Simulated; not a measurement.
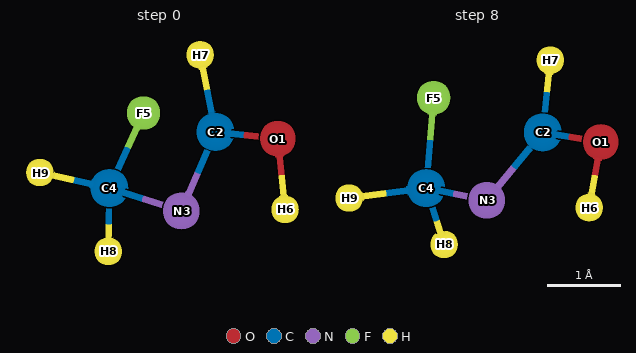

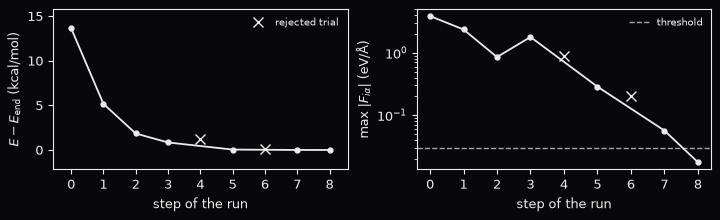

First and last geometry of a relaxation of C₂H₄FNO (coarse preliminary run), with the history of the run. The picture is a ball-and-stick view, seen from a free direction.

The start comes from a force field.

Method: RKS PBE-D4/def2-SVP. (force threshold 0.03 eV/Å; at most 200 steps)

Question: What do the curves and the structures tell?

Answer: It converged. The energy falls by 13.7 kcal/mol in 6 accepted moves (8 points after the start). The largest force component goes from 3.9 to 0.018 eV/Å. The line search rejected the trial steps at points 4, 6 of the run, counted from 0. The largest move after the best rigid fit is that of H7, 0.51 Å. Largest moves by element: H 0.51 Å, F 0.46 Å, N 0.23 Å, C 0.14 Å, O 0.10 Å. Some distances before and after: N3–C4 1.562 → 1.418 Å, C4–F5 1.328 → 1.399 Å, O1–C2 1.289 → 1.345 Å, C4–H9 1.076 → 1.115 Å. Bond angles that change, for instance: C2–N3–C4 109.9° → 120.9°, N3–C4–F5 108.5° → 114.9°, H8–C4–H9 112.9° → 108.1°. Among other motions, groups turn about N3–C4 by about 35°. The run took 15 s on 2 threads of Arm Neoverse V1, with other jobs on the host.
